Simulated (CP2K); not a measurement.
**CN− (cyanide) at HF/STO-3G**

What is the vertical ionisation energy of CN− (cyanide) at HF/STO-3G? 

Program for the calculation: CP2K 2026.2.

2 further runs of the same task are left out: 2 set aside as unsound or not needed.

## 1. The molecule

CN− has 2 atoms, charge -1, and is taken as a singlet. As SMILES, `[C-]#N`. Geometry: relaxed at PBE0-D4/def2-TZVPD.

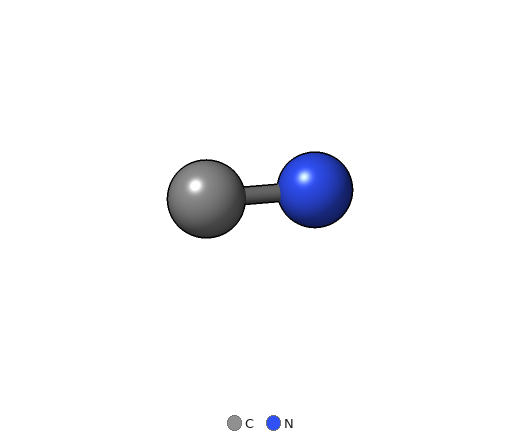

Viewed from a chosen angle; carbon grey, nitrogen blue.

## 2. A single-point energy at HF/STO-3G

Contents of molecule.inp:

```
&GLOBAL
   PROJECT_NAME molecule
   RUN_TYPE ENERGY
   PRINT_LEVEL MEDIUM
&END

&FORCE_EVAL
   METHOD QUICKSTEP
   &DFT
      BASIS_SET_FILE_NAME ./sto_3g.basis
      POTENTIAL_FILE_NAME POTENTIAL
      CHARGE -1
      &QS
         METHOD GAPW
         EPS_DEFAULT 1.0E-10
      &END
      &MGRID
         CUTOFF 280
         REL_CUTOFF 50
         NGRIDS 4
      &END
      &POISSON
         PERIODIC NONE
         POISSON_SOLVER WAVELET
      &END
      &SCF
         SCF_GUESS ATOMIC
         EPS_SCF 1.0E-07
         MAX_SCF 100
         ADDED_MOS 3
         &DIAGONALIZATION
            ALGORITHM STANDARD
         &END
         &MIXING
            METHOD DIRECT_P_MIXING
            ALPHA 0.4
         &END
      &END
      &XC
         &XC_FUNCTIONAL NONE
         &END
         &HF
            FRACTION 1
            &SCREENING
               EPS_SCHWARZ 1.0E-10
            &END
            &MEMORY
               MAX_MEMORY 1050
            &END
         &END
      &END
      &PRINT
         &MOMENTS
            PERIODIC F
            REFERENCE COM
            MAX_MOMENT 1
         &END
         &MO ON
            ENERGIES T
            OCCUPATION_NUMBERS T
            NDIGITS 6
            &EACH
               QS_SCF 0
            &END
            ADD_LAST NUMERIC
         &END
         &LOWDIN ON
         &END
         &HIRSHFELD OFF
         &END
      &END
   &END
   &SUBSYS
      &CELL
         ABC 11 11 11
         PERIODIC NONE
      &END
      &COORD
         UNIT bohr
         C      0.9442961    -0.3055687     0.4862265
         N     -0.9442961     0.3055687    -0.4862265
      &END
      &TOPOLOGY
         &CENTER_COORDINATES
         &END
      &END
      &KIND C
         BASIS_SET STO-3G
         POTENTIAL ALL
         LEBEDEV_GRID 194
         RADIAL_GRID 100
      &END
      &KIND N
         BASIS_SET STO-3G
         POTENTIAL ALL
         LEBEDEV_GRID 194
         RADIAL_GRID 100
      &END
   &END
&END
```

Launch:

```
$ OMP_NUM_THREADS=1 cp2k.psmp -i molecule.inp -o molecule.out
```

Standard output:

```text
CP2K| version string:                                       CP2K version 2026.2
[...]
 GLOBAL| Method name                                                        CP2K
[...]
 GLOBAL| Run type                                                         ENERGY
[...]
 DFT| Spin restricted Kohn-Sham (RKS) calculation                            RKS
 DFT| Multiplicity                                                             1
[...]
 DFT| Charge                                                                  -1
[...]
 QS| Method:                                                                GAPW
[...]
 QS| Density cutoff [a.u.]:                                                140.0
[...]
 QS| Relative density cutoff [a.u.]:                                        25.0
[...]
                             - Atoms:                                          2
[...]
                             - Spherical basis functions:                     10
[...]
 Number of electrons:                                                         14
[...]
     1 P_Mix/Diag. 0.40E+00    1.1     0.64769110       -95.1120643617 -9.51E+01
[...]
    13 DIIS/Diag.  0.25E-07    0.6     0.00000002       -90.9383220331 -7.11E-14
  *** SCF run converged in    13 steps ***
[...]
  Overlap energy of the core charge distribution:               0.00002032821440
  Self energy of the core charge distribution:                -76.91232336223581
  Core Hamiltonian energy:                                    -12.69954774098619
  Hartree energy:                                              18.69333204472387
  Exchange-correlation energy:                                  0.00000000000000
  Hartree-Fock Exchange energy:                               -12.28926814379244
[...]
                     Mulliken Population Analysis
 #  Atom  Element  Kind  Atomic population                           Net charge
       1     C        1          6.410169                             -0.410169
       2     N        2          7.589831                             -0.589831
 # Total charge                             14.000000                 -1.000000
[...]
  Dipole moment [Debye]
    X= -0.3574964E+00 Y=  0.1156837E+00 Z= -0.1840780E+00  Total=      0.4184150
 ENERGY| Total FORCE_EVAL ( QS ) energy [hartree]            -90.938322033058043
[...]
```

Wall time 9.3 s (1 thread of Arm Neoverse V1, shared host); peak memory 0.67 GiB.

## 3. Doublet neutral CN at the same level

Contents of mol.inp:

```
&GLOBAL
  PROJECT mol
  RUN_TYPE ENERGY
  PRINT_LEVEL MEDIUM
&END GLOBAL

&FORCE_EVAL
  METHOD Quickstep
  &DFT
    BASIS_SET_FILE_NAME ./sto_3g.basis
    POTENTIAL_FILE_NAME POTENTIAL
    MULTIPLICITY 2
    SPIN_POLARIZED T
    &QS
      METHOD GAPW
      EPS_DEFAULT 1.0E-10
    &END QS
    &MGRID
      CUTOFF 280
      REL_CUTOFF 50
      NGRIDS 4
    &END MGRID
    &POISSON
      PERIODIC NONE
      POISSON_SOLVER WAVELET
    &END POISSON
    &SCF
      SCF_GUESS ATOMIC
      EPS_SCF 1.0E-06
      MAX_SCF 40
      &OT
        MINIMIZER DIIS
        PRECONDITIONER FULL_SINGLE_INVERSE
      &END OT
      &OUTER_SCF
        EPS_SCF 1.0E-06
        MAX_SCF 5
      &END OUTER_SCF
    &END SCF
    &XC
      &XC_FUNCTIONAL NONE
      &END XC_FUNCTIONAL
      &HF
        FRACTION 1
        &SCREENING
          EPS_SCHWARZ 1.0E-10
        &END SCREENING
        &MEMORY
          MAX_MEMORY 1050
        &END MEMORY
      &END HF
    &END XC
    &PRINT
      &MOMENTS
        PERIODIC F
        REFERENCE COM
        MAX_MOMENT 1
      &END MOMENTS
      &MO_CUBES
        NLUMO 3
        NHOMO -1
        WRITE_CUBE F
      &END MO_CUBES
      &LOWDIN ON
      &END LOWDIN
      &HIRSHFELD OFF
      &END HIRSHFELD
    &END PRINT
  &END DFT
  &SUBSYS
    &CELL
      ABC 11 11 11
      PERIODIC NONE
    &END CELL
    &COORD
      C      0.499700    -0.161700     0.257300
      N     -0.499700     0.161700    -0.257300
    &END COORD
    &TOPOLOGY
      &CENTER_COORDINATES
      &END CENTER_COORDINATES
    &END TOPOLOGY
    &KIND C
      BASIS_SET STO-3G
      POTENTIAL ALL
      LEBEDEV_GRID 194
      RADIAL_GRID 100
    &END KIND
    &KIND N
      BASIS_SET STO-3G
      POTENTIAL ALL
      LEBEDEV_GRID 194
      RADIAL_GRID 100
    &END KIND
  &END SUBSYS
&END FORCE_EVAL
```

Launch:

```
$ OMP_NUM_THREADS=1 cp2k.psmp -i mol.inp > mol.out 2>&1
```

Standard output:

```text
CP2K| version string:                                       CP2K version 2026.2
[...]
 GLOBAL| Method name                                                        CP2K
[...]
 GLOBAL| Run type                                                         ENERGY
[...]
 DFT| Spin unrestricted (spin-polarized) Kohn-Sham calculation               UKS
 DFT| Multiplicity                                                             2
[...]
 DFT| Charge                                                                   0
[...]
 QS| Method:                                                                GAPW
[...]
 QS| Density cutoff [a.u.]:                                                140.0
[...]
 QS| Relative density cutoff [a.u.]:                                        25.0
[...]
                             - Atoms:                                          2
[...]
                             - Spherical basis functions:                     10
[...]
 Number of electrons:                                                          7
[...]
     1 OT DIIS     0.80E-01    1.2     0.97535786       -87.3660506988 -8.74E+01
[...]
    25 OT DIIS     0.80E-01    0.8     0.00000090       -91.0216711938 -1.30E-10
  *** SCF run converged in    25 steps ***
[...]
  Overlap energy of the core charge distribution:               0.00002032818562
  Self energy of the core charge distribution:                -76.91232336223581
  Core Hamiltonian energy:                                    -13.83374240420819
  Hartree energy:                                              19.41668470948319
  Exchange-correlation energy:                                  0.00000000000000
  Hartree-Fock Exchange energy:                               -11.86893492909978
[...]
                     Mulliken Population Analysis
 #  Atom  Element  Kind  Atomic population (alpha,beta) Net charge  Spin moment
       1     C        1         3.953922     1.891730     0.154348     2.062192
       2     N        2         3.046078     4.108270    -0.154348    -1.062192
 # Total charge and spin        7.000000     6.000000     0.000000     1.000000
[...]
  Dipole moment [Debye]
    X=  0.1619613E+01 Y= -0.5241024E+00 Z=  0.8339519E+00  Total=      1.8956020
[...]
 HOMO - LUMO gap [eV] :   16.602697
 ENERGY| Total FORCE_EVAL ( QS ) energy [hartree]            -91.021671193795598
[...]
```

Run time: 85 s. Hardware: 1 thread of Arm Neoverse V1, shared host; peak memory 0.7 GiB.

## 4. Outcome

Level: HF/STO-3G.

```
                                                          quantity         value
                                         singlet CN−: total energy  -90.93832 Eh
                                          singlet CN−: HOMO energy       1.23 eV
                                          singlet CN−: LUMO energy      22.14 eV
singlet CN−: HOMO–LUMO gap (to an unbound level, set by the basis)      20.91 eV
                                  doublet neutral CN: total energy  -91.02167 Eh
                                 doublet neutral CN: dipole moment        1.90 D
            doublet neutral CN: HOMO energy (highest over α and β)     -12.57 eV
             doublet neutral CN: LUMO energy (lowest over α and β)       3.69 eV
                                          doublet neutral CN: ⟨S²⟩         1.264
               vertical detachment energy (to the doublet neutral)     -2.268 eV
```

In words: The species is unbound against losing an electron at this level, by 2.27 eV (−219 kJ/mol); missing correlation or diffuse functions can give that sign where the real anion is bound. In a minimal basis such a difference can be off by several eV, whatever the method. The HOMO (singlet CN−) lies at positive energy, 1.23 eV: the electron is unbound at this level or held by a compact basis; values depend on the basis. ⟨S²⟩ (doublet neutral CN) is 1.26 where a pure doublet has 0.75: the reference is spin-contaminated.
